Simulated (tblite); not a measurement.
# Run report: C₂H₁₃NO₂Si₃, geometry relaxation (part 1 of 2)

- system: C₂H₁₃NO₂Si₃, SMILES CO[SiH](OC)N([SiH3])[SiH3]
- method: GFN2-xTB geometry optimisation, gas phase (tblite 0.8.0)

It belongs to a series of runs on one base structure; here: H on Si replaced by N(SiH3)2.

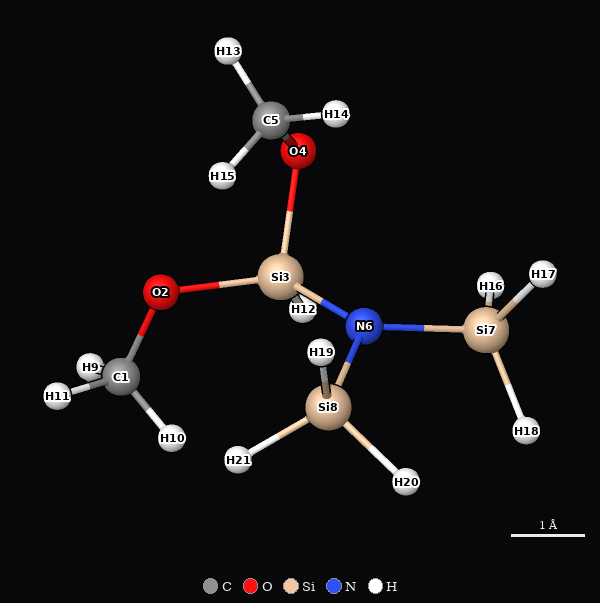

Fig. 1: The input geometry (ball-and-stick view, seen at a tilt; atoms are numbered from 1 in the order of the input). Bond lengths as drawn: C–H 1.09 to 1.13 Å, C–O 1.39 to 1.40 Å, H–Si 1.46 to 1.49 Å, N–Si 1.71 to 1.76 Å and O–Si 1.70 to 1.76 Å.

## Input
```
{"job": {"kind": "relax", "xc": "GFN2-xTB", "basis": "xTB"}, "charge": 0, "multiplicity": 1}
C     -1.642200    -2.260300    -0.198600
O     -1.733000    -0.878300    -0.084200
Si    -0.455500    -0.043800    -0.829400
O     -1.138400     1.502400    -1.302700
C     -1.582900     2.072300    -0.106100
N      0.948900     0.272700     0.100700
Si     2.377800     0.855400    -0.746300
Si     1.188700    -0.492900     1.639100
H     -2.147900    -2.665500    -1.095500
H     -0.613100    -2.628800    -0.137700
H     -2.213500    -2.689700     0.676200
H     -0.067600    -0.697200    -2.104400
H     -2.584100     2.572300    -0.231100
H     -0.821600     2.765400     0.290400
H     -1.736800     1.262200     0.627900
H      2.022500     0.979400    -2.152700
H      2.718400     2.170100    -0.151200
H      3.556100    -0.033000    -0.556700
H      0.801500     0.483900     2.697700
H      2.639200    -0.777900     1.826800
H      0.474500    -1.751900     1.837300
```

The first line tells a small driver script what to run in tblite; the rest is the geometry in Å.

Hardware: 1 CPU thread, shared host.

Launch command:
```bash
OMP_NUM_THREADS=1 python <driver script> task.json out
```

## Log
```
step      E/eV     max force
  0    -742.46034    2.838
  1    -742.78106    1.554
  2    -742.90703    1.116
  3    -742.95523    0.826
  4    -743.06166    0.842
  5    -743.10270    0.721
  6    -743.16377    0.455
  7    -743.18947    0.356
  8    -743.21373    0.339
  9    -743.22989    0.335
 10    -743.24684    0.330
 11    -743.26404    0.361
 12    -743.28377    0.380
 13    -743.30396    0.301
 14    -743.32220    0.235
 15    -743.33575    0.241
 16    -743.34397    0.151
 17    -743.34888    0.149
 18    -743.35318    0.148
 19    -743.35727    0.167
 20    -743.36019    0.107
 21    -743.36188    0.107
 22    -743.36315    0.094
 23    -743.36450    0.097
 24    -743.36571    0.093
 25    -743.36644    0.049
 26    -743.36689    0.043
 27    -743.36738    0.060
 28    -743.36797    0.059
 29    -743.36846    0.048
 30    -743.36877    0.041
 31    -743.36902    0.037
 32    -743.36933    0.042
 33    -743.36974    0.041
 34    -743.37014    0.039
 35    -743.37045    0.041
 36    -743.37077    0.051
 37    -743.37119    0.074
 38    -743.37173    0.075
 39    -743.37226    0.051
 40    -743.37270    0.047
 41    -743.37311    0.048
 42    -743.37364    0.077
 43    -743.37443    0.090
 44    -743.37554    0.090
 45    -743.37681    0.082
 46    -743.37797    0.062
 47    -743.37877    0.050
 48    -743.37924    0.043
 49    -743.37961    0.043
 50    -743.38000    0.052
 51    -743.38046    0.047
 52    -743.38098    0.042
 53    -743.38155    0.069
 54    -743.38209    0.061
 55    -743.38295    0.084
 56    -743.38387    0.064
 57    -743.38480    0.047
 58    -743.38512    0.043
 59    -743.38575    0.051
 60    -743.38637    0.064
 61    -743.38718    0.068
 62    -743.38784    0.060
 63    -743.38838    0.054
 64    -743.38877    0.060
 65    -743.38927    0.058
 66    -743.38974    0.057
 67    -743.39036    0.063
 68    -743.39077    0.063
 69    -743.39163    0.058
 70    -743.39237    0.052
 71    -743.39305    0.066
 72    -743.39362    0.077
 73    -743.39378    0.160
 74    -743.39495    0.064
 75    -743.39583    0.048
 76    -743.39705    0.052
 77    -743.39746    0.057
 78    -743.39814    0.070
 79    -743.39928    0.066
 80    -743.40036    0.056
 81    -743.40138    0.054
 82    -743.40217    0.075
 83    -743.40263    0.083
 84    -743.40289    0.116
 85    -743.40360    0.050
 86    -743.40396    0.034
 87    -743.40425    0.038
 88    -743.40446    0.034
 89    -743.40466    0.037
 90    -743.40486    0.027
 91    -743.40505    0.024
 92    -743.40518    0.025
 93    -743.40529    0.018
 94    -743.40537    0.017
 95    -743.40544    0.015
 96    -743.40548    0.014
 97    -743.40552    0.013
 98    -743.40556    0.015
 99    -743.40562    0.016
100    -743.40571    0.021
101    -743.40582    0.020
102    -743.40593    0.021
103    -743.40604    0.021
104    -743.40616    0.020
105    -743.40630    0.028
106    -743.40646    0.026
107    -743.40658    0.022
108    -743.40667    0.022
109    -743.40678    0.023
110    -743.40694    0.027
111    -743.40717    0.026
112    -743.40738    0.026
113    -743.40757    0.026
114    -743.40775    0.028
115    -743.40793    0.028
116    -743.40806    0.021
117    -743.40813    0.022
118    -743.40817    0.020
119    -743.40824    0.017
120    -743.40834    0.021
121    -743.40850    0.024
122    -743.40869    0.033
123    -743.40888    0.036
124    -743.40905    0.033
125    -743.40923    0.030
126    -743.40949    0.036
127    -743.40980    0.047
128    -743.41005    0.043
129    -743.41022    0.030
130    -743.41038    0.026
131    -743.41052    0.026
132    -743.41064    0.024
133    -743.41072    0.019
134    -743.41078    0.021
135    -743.41085    0.017
136    -743.41091    0.018
137    -743.41098    0.022
138    -743.41107    0.029
139    -743.41122    0.034
140    -743.41142    0.033
141    -743.41161    0.025
142    -743.41175    0.023
143    -743.41185    0.021
144    -743.41196    0.027
145    -743.41207    0.036
146    -743.41218    0.025
147    -743.41229    0.021
148    -743.41235    0.023
149    -743.41246    0.028
150    -743.41259    0.037
151    -743.41273    0.034
152    -743.41285    0.023
153    -743.41294    0.021
154    -743.41303    0.022
155    -743.41310    0.026
156    -743.41319    0.021
157    -743.41329    0.025
158    -743.41342    0.030
159    -743.41354    0.026
160    -743.41362    0.020
161    -743.41368    0.020
162    -743.41376    0.032
163    -743.41388    0.049
164    -743.41408    0.056
165    -743.41434    0.048
166    -743.41465    0.033
167    -743.41482    0.057
168    -743.41511    0.041
169    -743.41531    0.036
170    -743.41555    0.060
171    -743.41576    0.035
172    -743.41603    0.045
173    -743.41642    0.048
174    -743.41671    0.035
175    -743.41650    0.126
176    -743.41747    0.040
177    -743.41812    0.047
178    -743.41315    0.238
179    -743.41909    0.158
180    -743.42162    0.169
181    -743.42391    0.241
182    -743.42218    0.526
183    -743.43124    0.136
184    -743.43417    0.147
185    -743.42432    0.758
186    -743.44055    0.105
187    -743.44410    0.117
188    -743.43649    0.698
189    -743.45034    0.098
190    -743.45355    0.119
191    -743.44567    0.714
192    -743.45976    0.091
193    -743.46198    0.158
194    -743.46523    0.256
195    -743.46730    0.150
196    -743.46957    0.088
197    -743.47168    0.117
198    -743.47317    0.103
199    -743.47429    0.070
200    -743.47587    0.068
201    -743.47645    0.070
202    -743.47691    0.072
203    -743.47738    0.073
204    -743.47820    0.072
205    -743.47879    0.059
206    -743.47940    0.050
207    -743.47982    0.041
208    -743.48006    0.035
209    -743.48021    0.025
210    -743.48036    0.022
211    -743.48052    0.024
212    -743.48069    0.031
213    -743.48086    0.042
214    -743.48101    0.048
215    -743.48116    0.040
216    -743.48131    0.030
217    -743.48144    0.030
218    -743.48158    0.030
219    -743.48171    0.027
220    -743.48184    0.026
221    -743.48196    0.022
222    -743.48210    0.023
223    -743.48226    0.028
224    -743.48246    0.027
225    -743.48266    0.025
226    -743.48282    0.021
227    -743.48292    0.034
228    -743.48302    0.023
229    -743.48311    0.021
230    -743.48320    0.017
231    -743.48326    0.016
232    -743.48333    0.019
233    -743.48342    0.025
234    -743.48352    0.026
235    -743.48360    0.025
236    -743.48366    0.019
237    -743.48372    0.016
238    -743.48383    0.015
239    -743.48388    0.013
240    -743.48395    0.018
241    -743.48401    0.018
242    -743.48408    0.016
243    -743.48414    0.017
244    -743.48419    0.013
245    -743.48424    0.013
246    -743.48429    0.013
247    -743.48436    0.017
248    -743.48446    0.019
249    -743.48456    0.020
250    -743.48466    0.024
251    -743.48478    0.026
252    -743.48493    0.025
253    -743.48510    0.029
254    -743.48529    0.027
255    -743.48549    0.026
256    -743.48568    0.022
257    -743.48580    0.033
258    -743.48512    0.100
259    -743.48601    0.029
260    -743.48610    0.023
261    -743.48641    0.037
262    -743.48658    0.036
263    -743.48678    0.026
264    -743.48690    0.021
265    -743.48702    0.022
266    -743.48713    0.018
267    -743.48721    0.016
268    -743.48724    0.015
269    -743.48728    0.012
270    -743.48730    0.009
```

## Trajectory as extended XYZ (Å, eV, eV/Å), 10 of the 271 frames kept, from step=0 to step=270
```
21
Properties=species:S:1:pos:R:3:forces:R:3 step=0 energy=-742.46034
C    -1.6422   -2.2603   -0.1986   -1.0700  -1.1450   1.1280
O    -1.7330   -0.8783   -0.0842    1.8470   0.7240  -1.0250
Si   -0.4555   -0.0438   -0.8294   -1.9930   1.1440  -1.6660
O    -1.1384    1.5024   -1.3027    0.8990  -2.3300   0.7940
C    -1.5829    2.0723   -0.1061   -0.8960   0.3430   0.6940
N     0.9489    0.2727    0.1007    0.6260  -0.5960   0.0640
Si    2.3778    0.8554   -0.7463    0.2290   0.4500   0.1400
Si    1.1887   -0.4929    1.6391    0.4240   0.3150   1.0350
H    -2.1479   -2.6655   -1.0955    0.3880   0.4310   0.1290
H    -0.6131   -2.6288   -0.1377   -0.2090   0.0320  -0.1660
H    -2.2135   -2.6897    0.6762    0.5180   0.2950  -0.6110
H    -0.0676   -0.6972   -2.1044   -0.3180   0.2680   0.4290
H    -2.5841    2.5723   -0.2311    1.0070  -0.2020  -0.1580
H    -0.8216    2.7654    0.2904   -0.3940  -0.0540  -0.1760
H    -1.7368    1.2622    0.6279   -0.1240   0.6690   0.1200
H     2.0225    0.9794   -2.1527    0.0550  -0.0040  -0.0180
H     2.7184    2.1701   -0.1512   -0.1130  -0.2510  -0.0850
H     3.5561   -0.0330   -0.5567   -0.3950   0.1040  -0.0500
H     0.8015    0.4839    2.6977   -0.0040  -0.2470  -0.3020
H     2.6392   -0.7779    1.8268   -0.3880   0.0520  -0.1500
H     0.4745   -1.7519    1.8373   -0.0890   0.0040  -0.1260
21
Properties=species:S:1:pos:R:3:forces:R:3 step=30 energy=-743.36877
C    -1.6333   -2.4041   -0.1353   -0.0020  -0.0190  -0.0010
O    -1.4984   -1.0152   -0.1289   -0.0060  -0.0140  -0.0090
Si   -0.4131   -0.0894   -0.9010   -0.0010  -0.0040   0.0080
O    -1.0793    1.3762   -1.0254   -0.0190  -0.0110  -0.0120
C    -1.6305    2.1795   -0.0188   -0.0050   0.0100  -0.0100
N     1.1157   -0.0698   -0.0576    0.0020  -0.0190   0.0090
Si    2.4205    0.8492   -0.7625   -0.0100  -0.0160   0.0060
Si    1.2080   -0.5223    1.6219    0.0030  -0.0070   0.0010
H    -2.1438   -2.7244   -1.0470    0.0120   0.0090  -0.0230
H    -0.6655   -2.9054   -0.0823    0.0170   0.0130   0.0130
H    -2.2388   -2.6903    0.7264    0.0150   0.0110   0.0190
H    -0.2089   -0.4361   -2.2954   -0.0050  -0.0070  -0.0020
H    -2.4891    2.7035   -0.4434    0.0120   0.0370   0.0120
H    -0.8856    2.9083    0.3116   -0.0140  -0.0010   0.0270
H    -1.9599    1.5857    0.8349    0.0090   0.0110  -0.0170
H     2.1254    1.0574   -2.1756   -0.0010   0.0050   0.0000
H     2.5714    2.1364   -0.0709   -0.0090   0.0020  -0.0150
H     3.6390    0.0531   -0.5986    0.0020  -0.0090   0.0220
H     0.7112    0.5572    2.4896    0.0050  -0.0190  -0.0070
H     2.6178   -0.7929    1.9088   -0.0020   0.0160  -0.0130
H     0.4281   -1.7395    1.8490   -0.0010   0.0100  -0.0070
21
Properties=species:S:1:pos:R:3:forces:R:3 step=60 energy=-743.38637
C    -1.5395   -2.4377   -0.1228    0.0010   0.0270  -0.0190
O    -1.5358   -1.0413   -0.1595   -0.0190  -0.0150   0.0330
Si   -0.4762   -0.0640   -0.9015   -0.0370  -0.0510  -0.0080
O    -1.1698    1.3886   -1.0082   -0.0120   0.0140  -0.0110
C    -1.6123    2.2512    0.0010    0.0540  -0.0060   0.0120
N     1.0563   -0.0719   -0.0637   -0.0030  -0.0100  -0.0090
Si    2.3704    0.8201   -0.7812    0.0410   0.0240  -0.0320
Si    1.1705   -0.5506    1.6075    0.0070  -0.0030   0.0400
H    -1.9766   -2.8286   -1.0457    0.0100  -0.0060   0.0230
H    -0.5288   -2.8370   -0.0138   -0.0460  -0.0060  -0.0170
H    -2.1498   -2.7478    0.7275    0.0120  -0.0210  -0.0210
H    -0.2971   -0.3717   -2.3104    0.0360   0.0050   0.0200
H    -2.2645    2.9977   -0.4575    0.0220  -0.0260   0.0060
H    -0.7562    2.7531    0.4611   -0.0180   0.0000   0.0270
H    -2.1638    1.7069    0.7694   -0.0080   0.0200  -0.0070
H     2.1477    0.8956   -2.2205   -0.0140   0.0040  -0.0150
H     2.4489    2.1701   -0.2056    0.0030  -0.0100  -0.0070
H     3.5965    0.0722   -0.4930   -0.0090   0.0160   0.0220
H     0.6409    0.4916    2.4998    0.0120   0.0070  -0.0160
H     2.5915   -0.7832    1.8762   -0.0260   0.0270  -0.0060
H     0.4386   -1.7962    1.8404   -0.0050   0.0110  -0.0150
21
Properties=species:S:1:pos:R:3:forces:R:3 step=90 energy=-743.40486
C    -1.5138   -2.5166   -0.1769   -0.0030  -0.0010   0.0070
O    -1.5430   -1.1201   -0.1339   -0.0080  -0.0120  -0.0040
Si   -0.5264   -0.0986   -0.8766    0.0070  -0.0060   0.0210
O    -1.2331    1.3503   -0.9422    0.0060  -0.0060   0.0000
C    -1.5081    2.2631    0.0805   -0.0020   0.0090  -0.0130
N     1.0211   -0.0642   -0.0661    0.0140   0.0000   0.0100
Si    2.3056    0.8259   -0.8393    0.0040  -0.0030  -0.0100
Si    1.1273   -0.4743    1.6241    0.0000  -0.0060   0.0050
H    -1.9394   -2.8667   -1.1210    0.0090  -0.0030   0.0130
H    -0.4956   -2.9001   -0.0875   -0.0060   0.0140  -0.0080
H    -2.1156   -2.8922    0.6521   -0.0100   0.0030  -0.0070
H    -0.3486   -0.3898   -2.2880    0.0060   0.0150  -0.0070
H    -1.7823    3.2101   -0.3885    0.0080   0.0010   0.0130
H    -0.6330    2.4134    0.7184   -0.0030  -0.0120  -0.0240
H    -2.3394    1.9108    0.6946    0.0030  -0.0080   0.0180
H     2.1525    0.6978   -2.2860   -0.0050  -0.0080   0.0100
H     2.2670    2.2419   -0.4517   -0.0070   0.0120   0.0010
H     3.5590    0.2177   -0.3916   -0.0020   0.0020   0.0070
H     0.5527    0.5783    2.4753   -0.0110   0.0050  -0.0090
H     2.5488   -0.6306    1.9313    0.0050   0.0040  -0.0180
H     0.4354   -1.7390    1.8725   -0.0060   0.0020  -0.0060
```

The GFN2-xTB geometry optimisation behind this (21 atoms in its input) needed 3 s of wall time on one thread of Arm Neoverse V1, with a peak memory of 0.18 GiB. The machine was shared with other jobs.
